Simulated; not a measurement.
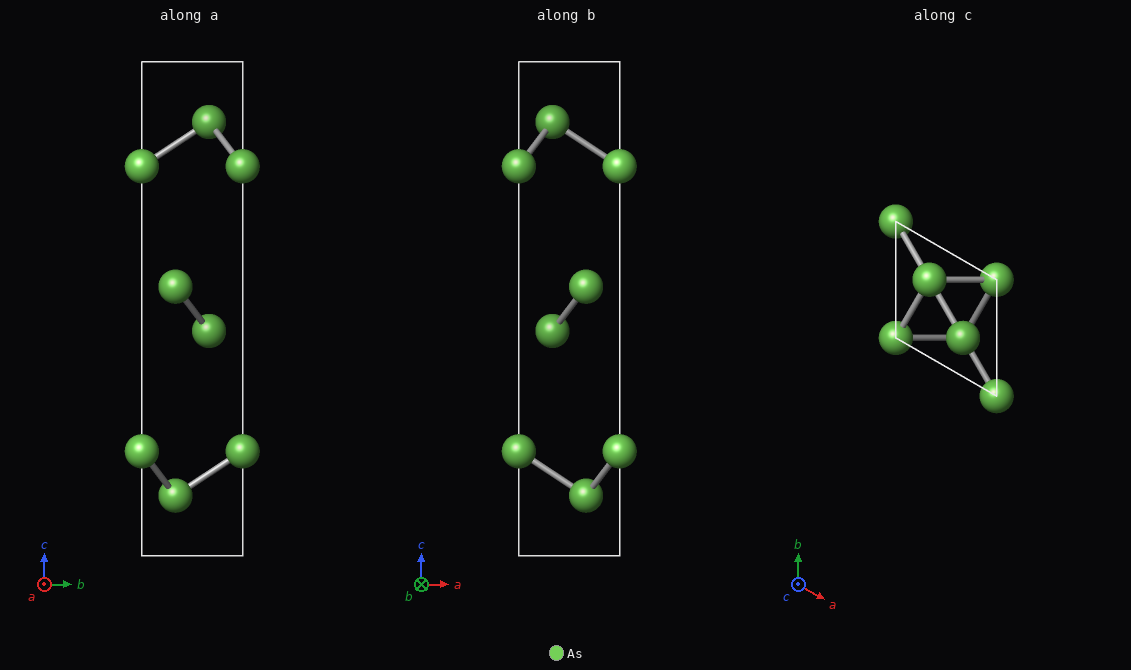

Ball-and-stick drawing of the structure, looking along the a axis, along the b axis and along the c axis. The frame is the conventional unit cell; atoms at its boundary are shown with their periodic copies.

The composition is As.

Q: What lies around As?

A: Each As has three As in a trigonal pyramidal arrangement.

Q: In how many dimensions do the bonds extend?

A: The contacts within bonding distance build As layers parallel to (001).

It goes back to a structure type known for this element. Earlier steps of the study may have refined or changed the cell and positions. The program was used for an electronic-structure calculation on it.

Timing: a run of the r2SCAN single point behind this (2 atoms in its input) took 12 s of wall time on 8 threads (processor not recorded). The program was a development build.
